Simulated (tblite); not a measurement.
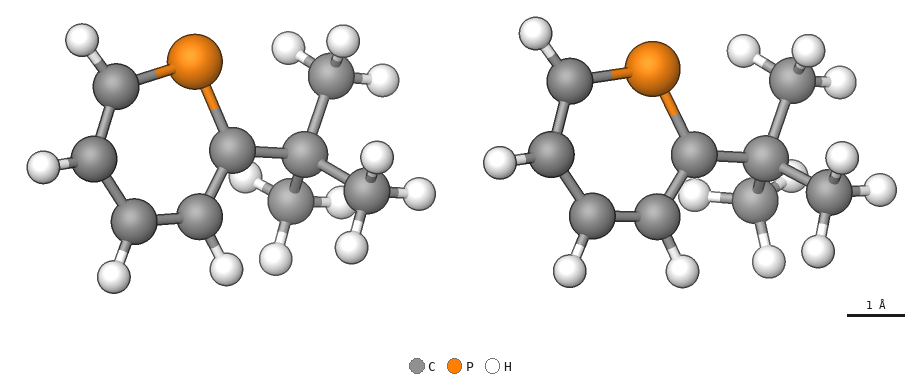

Two geometries of C9H13P, drawn at one scale. One is the start of a relaxation, the other its converged end. A ball-and-stick model, seen at a tilt.

The calculation used GFN2-xTB geometry optimisation, gas phase (tblite 0.8.0). 

Question: Which of the two is the end point?

Answer: The left one is the relaxed one. After 82 geometry steps the energy has fallen by 0.701 eV. The atom that moves furthest after the best rigid fit is an H atom (0.60 Å). Largest moves by element: H 0.60 Å, C 0.15 Å, P 0.13 Å. Among the contacts that change: C–H 1.130 → 1.088 Å, C–C 1.484 → 1.522 Å, C–C 1.359 → 1.385 Å, C–P 1.757 → 1.733 Å. Among the angles between lasting bonds that change: C–C–P 115.3° → 125.8°, C–P–C 111.5° → 101.1°, C–C–P 114.8° → 122.4°. Groups turn about C–C by about 30°.
